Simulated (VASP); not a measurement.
# Te2Mo with r2SCAN: from relaxation to properties, part 2 of 6

Aim: relax Te2Mo with r2SCAN, compute its properties on that cell and hold them against experiment. The start is a cell from a database of measured crystal structures.

VASP 6.6.1, plane waves and PAW; the level of theory is named at each step.

So far, gap on the k-mesh (eV): step 2 (full relaxation (r2SCAN)) 1.03. The relaxed cell has a = 3.561, c = 14.557 Å (conventional setting).

## Step 3: Second relaxation

Level of this step: r2SCAN; plane waves and PAW (Te, Mo_sv) (VASP).

The basis stayed that of the start cell while the cell moved. A rerun from the cell reached resets it; the error of the finite cutoff stays.

Contents of INCAR:

```
SYSTEM = Te2Mo
PREC = Accurate
ENCUT = 400
EDIFF = 1E-06
NELM = 100
ISMEAR = 0
SIGMA = 0.05
LREAL = .FALSE.
ALGO = Normal
METAGGA = R2SCAN
LASPH = .TRUE.
NBANDS = 32
LORBIT = 11
LWAVE = .FALSE.
LCHARG = .FALSE.
KPAR = 4
IBRION = 2
NSW = 60
ISIF = 3
EDIFFG = -0.01
```

Contents of POSCAR:

```
Te2Mo
1.0
    3.5609768503      0.0000000000      0.0000000000
   -1.7804884252      3.0838964147      0.0000000000
    0.0000000000      0.0000000000     14.5570634563
Te Mo
4 2
Direct
    0.3333333333      0.6666666667      0.6269587510
    0.6666666667      0.3333333333      0.1269587510
    0.3333333333      0.6666666667      0.8730412490
    0.6666666667      0.3333333333      0.3730412490
    0.3333333333      0.6666666667      0.2500000000
    0.6666666667      0.3333333333      0.7500000000
```

Contents of KPOINTS:

```
Automatic mesh
0
Gamma
9 9 2
0 0 0
```

The projector-augmented-wave data sets are Te and Mo_sv (PBE family, release 64).

On the command line:

```sh
$ mpirun -np 4 vasp_std
```

What it wrote:

```text
[banner, memory and clock lines left out]
running    4 mpi-ranks, on    1 nodes
 distrk:  each k-point on    1 cores,    4 groups
 distr:  one band on    1 cores,    1 groups

 POSCAR found type information on POSCAR TeMo
 POSCAR found :  2 types and       6 ions
 [... a notice as in an earlier step ...]

 LDA part: xc-table for (None), standard interpolation
 POSCAR, INCAR and KPOINTS ok, starting setup
 FFT: planning ... GRIDC
 FFT: planning ... GRID_SOFT
 FFT: planning ... GRID
 WAVECAR not read
 entering main loop
       N       E                     dE             d eps       ncg     rms          rms(c)
DAV:   1     0.214240857961E+03    0.21424E+03   -0.24936E+04  1888   0.122E+03
DAV:   2    -0.151631001257E+03   -0.36587E+03   -0.35737E+03  2000   0.310E+02
DAV:   3    -0.171106343745E+03   -0.19475E+02   -0.19254E+02  1928   0.612E+01
DAV:   4    -0.171548227415E+03   -0.44188E+00   -0.44028E+00  1864   0.934E+00
DAV:   5    -0.171562806737E+03   -0.14579E-01   -0.14575E-01  2112   0.165E+00    0.235E+01
DAV:   6    -0.155787887748E+03    0.15775E+02   -0.10820E+01  1768   0.229E+01    0.859E+00
DAV:   7    -0.155733121667E+03    0.54766E-01   -0.25902E+00  1744   0.733E+00    0.474E+00
DAV:   8    -0.155671305001E+03    0.61817E-01   -0.10302E+00  1792   0.501E+00    0.371E+00
DAV:   9    -0.155662710273E+03    0.85947E-02   -0.17173E-01  1896   0.202E+00    0.107E+00
DAV:  10    -0.155658558039E+03    0.41522E-02   -0.60262E-02  1904   0.116E+00    0.491E-01
DAV:  11    -0.155658375196E+03    0.18284E-03   -0.41186E-03  1920   0.297E-01    0.415E-01
DAV:  12    -0.155658367716E+03    0.74800E-05   -0.10041E-03  1848   0.162E-01    0.109E-01
DAV:  13    -0.155658381803E+03   -0.14087E-04   -0.22826E-04  2032   0.811E-02    0.382E-02
DAV:  14    -0.155658388348E+03   -0.65450E-05   -0.43661E-05  1936   0.375E-02    0.133E-02
DAV:  15    -0.155658387977E+03    0.37090E-06   -0.28770E-06  1512   0.965E-03
   1 F= -.15565839E+03 E0= -.15565839E+03  d E =-.155658E+03
 curvature:   0.00 expect dE= 0.000E+00 dE for cont linesearch  0.000E+00
 trial: gam= 0.00000 g(F)=  0.752E-06 g(S)=  0.797E-04 ort = 0.000E+00 (trialstep = 0.100E+01)
 search vector abs. value=  0.805E-04
 bond charge predicted
       N       E                     dE             d eps       ncg     rms          rms(c)
DAV:   1    -0.155659053843E+03   -0.66550E-03   -0.16046E-02  1600   0.906E-01    0.198E-01
DAV:   2    -0.155658663962E+03    0.38988E-03   -0.60704E-03  1832   0.414E-01    0.140E-01
DAV:   3    -0.155658399145E+03    0.26482E-03   -0.12178E-03  1768   0.146E-01    0.348E-02
DAV:   4    -0.155658406998E+03   -0.78526E-05   -0.93367E-05  1720   0.450E-02    0.166E-02
DAV:   5    -0.155658400042E+03    0.69554E-05   -0.20977E-05  1832   0.280E-02    0.122E-02
DAV:   6    -0.155658396640E+03    0.34021E-05   -0.32697E-06  1528   0.844E-03    0.293E-03
DAV:   7    -0.155658395805E+03    0.83505E-06   -0.28012E-07   952   0.299E-03
   2 F= -.15565840E+03 E0= -.15565840E+03  d E =-.782816E-05
[...]
3 F= -.15565841E+03 E0= -.15565841E+03  d E =-.212282E-04
[...]
4 F= -.15565844E+03 E0= -.15565844E+03  d E =-.294163E-04
 trial-energy change:   -0.000029  1 .order   -0.000025   -0.000030   -0.000020
 step:   2.9117(harm=  2.9117)  dis= 0.00140  next Energy=  -155.658456 (dE=-0.471E-04)
 bond charge predicted
       N       E                     dE             d eps       ncg     rms          rms(c)
DAV:   1    -0.155658750105E+03   -0.31231E-03   -0.18887E-02  1552   0.852E-01    0.153E-01
DAV:   2    -0.155658496872E+03    0.25323E-03   -0.12860E-03  1696   0.183E-01    0.750E-02
DAV:   3    -0.155658461566E+03    0.35306E-04   -0.14090E-04  1840   0.668E-02    0.288E-02
DAV:   4    -0.155658455606E+03    0.59595E-05   -0.87111E-05  1752   0.440E-02    0.278E-02
DAV:   5    -0.155658457881E+03   -0.22749E-05   -0.10099E-05  1712   0.157E-02    0.364E-03
DAV:   6    -0.155658459434E+03   -0.15530E-05   -0.11439E-06   952   0.572E-03    0.280E-03
DAV:   7    -0.155658460111E+03   -0.67688E-06   -0.18981E-07   888   0.270E-03
   5 F= -.15565846E+03 E0= -.15565846E+03  d E =-.509059E-04
 curvature:  -2.21 expect dE=-0.135E-03 dE for cont linesearch -0.116E-05
 trial: gam= 1.85904 g(F)=  0.170E-04 g(S)=  0.444E-04 ort =-0.507E-05 (trialstep = 0.304E+00)
 search vector abs. value=  0.212E-03
 reached required accuracy - stopping structural energy minimisation
```

Wall time 3.8 min (4 MPI ranks of Intel Xeon Platinum 8488C (Sapphire Rapids), shared host); peak memory 1.1 GiB.

From OUTCAR (step 3):

```text
  LATTYP: Found a hexagonal cell.
 ALAT       =     3.5609768503
 C/A-ratio  =     4.0879410533

 Found     24 irreducible k-points:

   ENCUT  =  400.0 eV  29.40 Ry    5.42 a.u.   5.81  5.81 23.74*2*pi/ulx,y,z

   NELECT =      52.0000    total number of electrons

 E-fermi :   7.4710

 k-point     1 :       0.0000    0.0000    0.0000
  band No.  band energies     occupation
    ...
     22       6.0589      2.00000
     23       6.0589      2.00000
     24       6.3116      2.00000
     25       6.4833      2.00000
     26       7.1429      2.00000
     27      10.1777      0.00000
     28      10.1777      0.00000
     29      10.2509      0.00000
     30      10.2509      0.00000
     31      10.4505      0.00000
    ...

 k-point     2 :       0.1111   -0.0000    0.0000
  band No.  band energies     occupation
    ...
     22       5.8352      2.00000
     23       6.0291      2.00000
     24       6.3348      2.00000
     25       6.8129      2.00000
     26       6.9877      2.00000
     27       9.6986      0.00000
     28       9.7058      0.00000
     29       9.7156      0.00000
     30       9.8258      0.00000
     31      10.0747      0.00000
    ...

  Total        0.0522702      0.0522702     -0.0075576     -0.0000000      0.0000000      0.0000000
  in kB        0.5235634      0.5235634     -0.0757008     -0.0000000      0.0000000      0.0000000
  external PRESSURE =       0.3238086 kB  Pullay stress =       0.0000000 kB

  energy-cutoff  :      400.00
  volume of cell :      159.95
      direct lattice vectors                 reciprocal lattice vectors
     3.559082594  0.000000000 -0.000000000     0.280971282  0.162218845 -0.000000000
    -1.779541297  3.082255940  0.000000000    -0.000000000  0.324437691 -0.000000000
     0.000000000  0.000000000 14.581040447     0.000000000 -0.000000000  0.068582212

 POSITION                                       TOTAL-FORCE (eV/Angst)
 -----------------------------------------------------------------------------------
     -0.00000      2.05484      9.14306         0.000000      0.000000      0.009385
      1.77954      1.02742      1.85254        -0.000000      0.000000      0.009385
     -0.00000      2.05484     12.72850         0.000000     -0.000000     -0.009385
      1.77954      1.02742      5.43798        -0.000000      0.000000     -0.009385
     -0.00000      2.05484      3.64526        -0.000000      0.000000      0.000000
      1.77954      1.02742     10.93578         0.000000     -0.000000      0.000000
 -----------------------------------------------------------------------------------
    total drift:                               -0.000000      0.000000     -0.000000

  FREE ENERGIE OF THE ION-ELECTRON SYSTEM (eV)
  ---------------------------------------------------
  free  energy   TOTEN  =      -155.6584601110 eV

  energy  without entropy=     -155.6584601110  energy(sigma->0) =     -155.65846011

 total charge
# of ion       s       p       d       tot
------------------------------------------
    1        1.391   2.015   0.062   3.468
    2        1.391   2.015   0.062   3.468
    3        1.391   2.015   0.062   3.468
    4        1.391   2.015   0.062   3.468
    5        2.246   6.147   3.937  12.330
    6        2.246   6.147   3.937  12.330
--------------------------------------------------
tot         10.056  20.354   8.122  38.533

[... 5 parts as in an earlier step ...]

[... 7 further parts left out ...]
```

CONTCAR:

```
Te2Mo
   1.00000000000000
     3.5590825935310755    0.0000000000000307   -0.0000000000000000
    -1.7795412968154845    3.0822559402167222    0.0000000000000000
     0.0000000000000000    0.0000000000000000   14.5810404468256163
  Te              Mo
     4     2
Direct
     0.3333333332999970    0.6666666667000030    0.6270511572326963
     0.6666666667000030    0.3333333332999970    0.1270511572326964
     0.3333333332999970    0.6666666667000030    0.8729488427673037
     0.6666666667000030    0.3333333332999970    0.3729488427673036
     0.3333333332999970    0.6666666667000030    0.2500000000000000
     0.6666666667000030    0.3333333332999970    0.7500000000000000
```

Relaxation path:

| step | energy less that of the first step (eV) | largest force (eV/Å) | pressure (GPa) | volume (Å³) |
| --- | --- | --- | --- | --- |
| 1 | 0.0000 | 0.0020 | 0.04 | 159.86 |
| 2 | 0.0000 | 0.0198 | -0.06 | 160.00 |
| 3 | 0.0000 | 0.0109 | -0.02 | 159.94 |
| 4 | -0.0001 | 0.0102 | 0.00 | 159.95 |
| 5 | -0.0001 | 0.0094 | 0.03 | 159.95 |

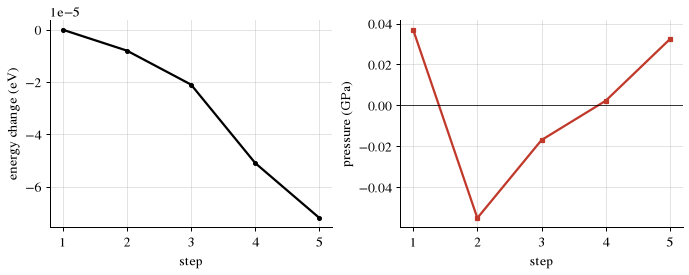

Energy and pressure along the relaxation.

| conventional cell, symmetrised | before | after | change |
| --- | --- | --- | --- |
| a (Å) | 3.561 | 3.559 | -0.1 % |
| b (Å) | 3.561 | 3.559 | -0.1 % |
| c (Å) | 14.557 | 14.581 | +0.2 % |
| volume (Å³/atom) | 26.64 | 26.66 | +0.1 % |

The relaxed structure:

```xyz
6
Lattice="3.5591 0.0000 0.0000 -1.7795 3.0823 0.0000 0.0000 0.0000 14.5810" Properties=species:S:1:pos:R:3 pbc="T T T"
Te    0.0000    2.0548    9.1431
Te    1.7795    1.0274    1.8525
Te    0.0000    2.0548   12.7285
Te    1.7795    1.0274    5.4380
Mo    0.0000    2.0548    3.6453
Mo    1.7795    1.0274   10.9358
```

Numbers from this step:

* free energy (TOTEN): -155.6585 eV
* Fermi energy: 7.471 eV
* pressure: 0.03238 GPa
* SCF cycles over all ionic steps: 40
* gap on the k-mesh: 1.044 eV
* least direct gap on the k-mesh: 1.069 eV

It ends with a largest force of 0.009 eV/Å and a pressure of 0.03 GPa. The volume moved by only 0.06 %, so the volume is settled.

## Step 4: Single point with fields (r2SCAN)

A single point on the relaxed cell gives a clean self-consistent state, with density, ELF and potential written out.

INCAR: that of step 3 with these lines changed.

```diff
@@ -14,7 +14,5 @@
 LWAVE = .FALSE.
-LCHARG = .FALSE.
-KPAR = 4
-IBRION = 2
-NSW = 60
-ISIF = 3
-EDIFFG = -0.01
+LCHARG = .TRUE.
+ISIF = 2
+LELF = .TRUE.
+LVHAR = .TRUE.
```

Contents of POSCAR:

```
Te2Mo
1.0
    3.5590825935      0.0000000000      0.0000000000
   -1.7795412968      3.0822559402      0.0000000000
    0.0000000000      0.0000000000     14.5810404468
Te Mo
4 2
Direct
    0.3333333333      0.6666666667      0.6270511572
    0.6666666667      0.3333333333      0.1270511572
    0.3333333333      0.6666666667      0.8729488428
    0.6666666667      0.3333333333      0.3729488428
    0.3333333333      0.6666666667      0.2500000000
    0.6666666667      0.3333333333      0.7500000000
```

KPOINTS is that of step 3.

On the command line:

```sh
$ mpirun -np 4 vasp_std
```

What it wrote:

```text
[banner, memory and clock lines left out]
running    4 mpi-ranks, on    1 nodes
 distrk:  each k-point on    4 cores,    1 groups
 distr:  one band on    1 cores,    4 groups

 POSCAR found type information on POSCAR TeMo
 POSCAR found :  2 types and       6 ions
 [... a notice as in an earlier step ...]

 LDA part: xc-table for (None), standard interpolation
 POSCAR, INCAR and KPOINTS ok, starting setup
 FFT: planning ... GRIDC
 FFT: planning ... GRID_SOFT
 FFT: planning ... GRID
 WAVECAR not read
 entering main loop
       N       E                     dE             d eps       ncg     rms          rms(c)
DAV:   1     0.218729679459E+03    0.21873E+03   -0.24769E+04  1872   0.121E+03
DAV:   2    -0.150553182542E+03   -0.36928E+03   -0.35956E+03  1936   0.314E+02
DAV:   3    -0.171063877732E+03   -0.20511E+02   -0.20111E+02  1968   0.622E+01
DAV:   4    -0.171549489703E+03   -0.48561E+00   -0.48363E+00  1872   0.963E+00
DAV:   5    -0.171564182824E+03   -0.14693E-01   -0.14686E-01  2104   0.164E+00    0.235E+01
DAV:   6    -0.155786917592E+03    0.15777E+02   -0.10808E+01  1768   0.229E+01    0.857E+00
DAV:   7    -0.155732932844E+03    0.53985E-01   -0.25845E+00  1720   0.731E+00    0.474E+00
DAV:   8    -0.155671542645E+03    0.61390E-01   -0.10610E+00  1840   0.501E+00    0.371E+00
DAV:   9    -0.155662659470E+03    0.88832E-02   -0.17273E-01  1880   0.201E+00    0.107E+00
DAV:  10    -0.155658735530E+03    0.39239E-02   -0.58165E-02  1912   0.114E+00    0.509E-01
DAV:  11    -0.155658547236E+03    0.18829E-03   -0.38570E-03  1920   0.288E-01    0.424E-01
DAV:  12    -0.155658563339E+03   -0.16103E-04   -0.97947E-04  1848   0.160E-01    0.114E-01
DAV:  13    -0.155658579845E+03   -0.16507E-04   -0.22960E-04  2016   0.829E-02    0.300E-02
DAV:  14    -0.155658583892E+03   -0.40466E-05   -0.40226E-05  1920   0.359E-02    0.153E-02
DAV:  15    -0.155658583755E+03    0.13675E-06   -0.18398E-06  1304   0.792E-03
   1 F= -.15565858E+03 E0= -.15565858E+03  d E =-.344646E-22
```

The job ended after 93 s (4 MPI ranks; peak memory 0.69 GiB; 6.1 min of CPU time).

Parts of OUTCAR (step 4):

```text
  LATTYP: Found a hexagonal cell.
 ALAT       =     3.5590825935
 C/A-ratio  =     4.0968536312

 Found     24 irreducible k-points:

   ENCUT  =  400.0 eV  29.40 Ry    5.42 a.u.   5.80  5.80 23.78*2*pi/ulx,y,z

   NELECT =      52.0000    total number of electrons

 E-fermi :   7.4712

 k-point     1 :       0.0000    0.0000    0.0000
  band No.  band energies     occupation
    ...
     22       6.0590      2.00000
     23       6.0590      2.00000
     24       6.3117      2.00000
     25       6.4833      2.00000
     26       7.1430      2.00000
     27      10.1777      0.00000
     28      10.1777      0.00000
     29      10.2509      0.00000
     30      10.2509      0.00000
     31      10.4513      0.00000
    ...

 k-point     2 :       0.1111    0.0000    0.0000
  band No.  band energies     occupation
    ...
     22       5.8354      2.00000
     23       6.0292      2.00000
     24       6.3350      2.00000
     25       6.8129      2.00000
     26       6.9878      2.00000
     27       9.6986      0.00000
     28       9.7059      0.00000
     29       9.7156      0.00000
     30       9.8259      0.00000
     31      10.0758      0.00000
    ...

  Total        0.0447592      0.0447592     -0.0151136     -0.0000000     -0.0000000     -0.0000000
  in kB        0.4483301      0.4483301     -0.1513854     -0.0000000     -0.0000000     -0.0000000
  external PRESSURE =       0.2484249 kB  Pullay stress =       0.0000000 kB

  energy-cutoff  :      400.00
  volume of cell :      159.95
      direct lattice vectors                 reciprocal lattice vectors
     3.559082593  0.000000000  0.000000000     0.280971282  0.162218845  0.000000000
    -1.779541297  3.082255940  0.000000000     0.000000000  0.324437691  0.000000000
     0.000000000  0.000000000 14.581040447     0.000000000  0.000000000  0.068582212

 POSITION                                       TOTAL-FORCE (eV/Angst)
 -----------------------------------------------------------------------------------
     -0.00000      2.05484      9.14306        -0.000000      0.000000      0.009319
      1.77954      1.02742      1.85254         0.000000     -0.000000      0.009319
     -0.00000      2.05484     12.72850        -0.000000      0.000000     -0.009319
      1.77954      1.02742      5.43798         0.000000     -0.000000     -0.009319
     -0.00000      2.05484      3.64526        -0.000000      0.000000      0.000000
      1.77954      1.02742     10.93578         0.000000      0.000000      0.000000
 -----------------------------------------------------------------------------------
    total drift:                                0.000000     -0.000000      0.000000

  FREE ENERGIE OF THE ION-ELECTRON SYSTEM (eV)
  ---------------------------------------------------
  free  energy   TOTEN  =      -155.6585837552 eV

  energy  without entropy=     -155.6585837552  energy(sigma->0) =     -155.65858376

 total charge
# of ion       s       p       d       tot
------------------------------------------
    1        1.391   2.015   0.062   3.468
    2        1.391   2.015   0.062   3.468
    3        1.391   2.015   0.062   3.468
    4        1.391   2.015   0.062   3.468
    5        2.246   6.147   3.937  12.330
    6        2.246   6.147   3.937  12.330
--------------------------------------------------
tot         10.057  20.354   8.122  38.533

[... 4 parts as in an earlier step ...]

[... 7 further parts left out ...]
```

This step gave:

```yaml
scf_cycles: 15
free_energy_toten: -155.6586 eV
pressure: 0.02484 GPa
```

Valence electrons inside each PAW sphere by angular momentum. Sphere charges, by row:

| atom | s (e) | p (e) | d (e) | tot (e) |
| --- | --- | --- | --- | --- |
| Te1 | 1.391 | 2.015 | 0.062 | 3.468 |
| Te2 | 1.391 | 2.015 | 0.062 | 3.468 |
| Te3 | 1.391 | 2.015 | 0.062 | 3.468 |
| Te4 | 1.391 | 2.015 | 0.062 | 3.468 |
| Mo5 | 2.246 | 6.147 | 3.937 | 12.33 |
| Mo6 | 2.246 | 6.147 | 3.937 | 12.33 |

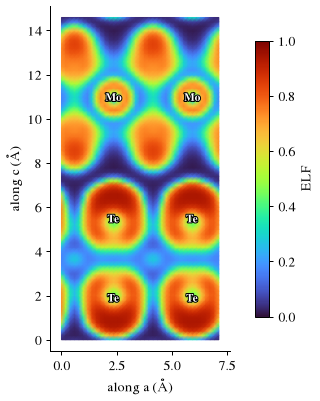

ELF in the ac plane at fractional y = 0.333, with atoms of Te and Mo within 0.2 Å of it. It is the smooth field of the valence electrons, not physical close to the nuclei.

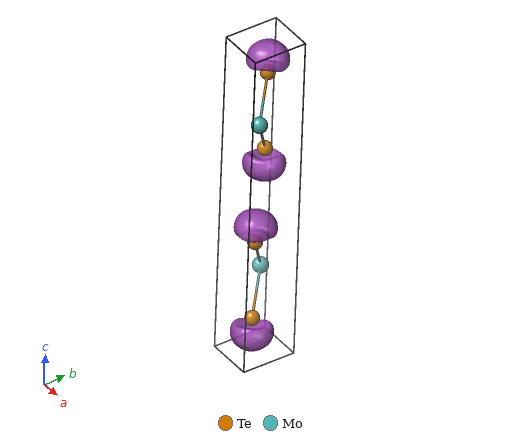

Surface of ELF = 0.85.

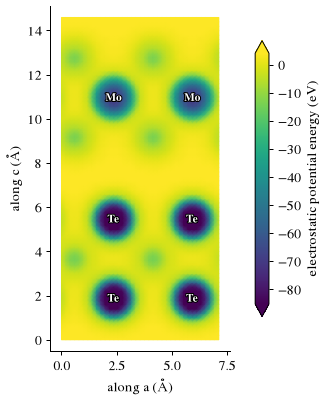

Electrostatic potential energy in the ac plane at fractional y = 0.333, with atoms of Te and Mo within 0.2 Å of it. With pseudopotentials it is smooth inside the atoms' cores, unlike the true potential.

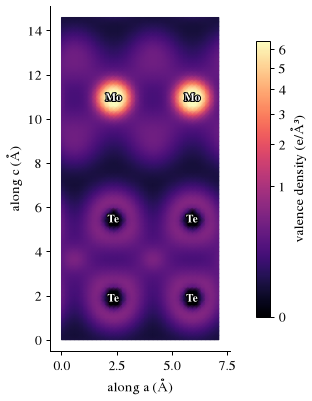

Valence density in the ac plane at fractional y = 0.333, with atoms of Te and Mo within 0.2 Å of it. It is the smooth field of the valence electrons, not physical close to the nuclei. The colour scale is stretched toward low values.

In this run the pressure is 0.02 GPa, small enough to go on.

[end of part 2 of 6]

[Lines on the potential files, build, host, timing and source positions are cut from VASP's logs without a mark.]

[Logs are printed without paths, hosts, clocks, repeated set-up lines and the standing remarks that a program may print on its own settings, such as how far it seeks lower states.]

[Hosts, paths, dates, database ids (printed as entryN), source tags and the programs' standing remarks are cut or masked in the printed files.]

[A measured line is paired with the nearest computed mode of its activity, which favours agreement.]

[In band tables of VASP the shares of atoms and orbitals are scaled to a sum of 1 inside the atoms' spheres.]
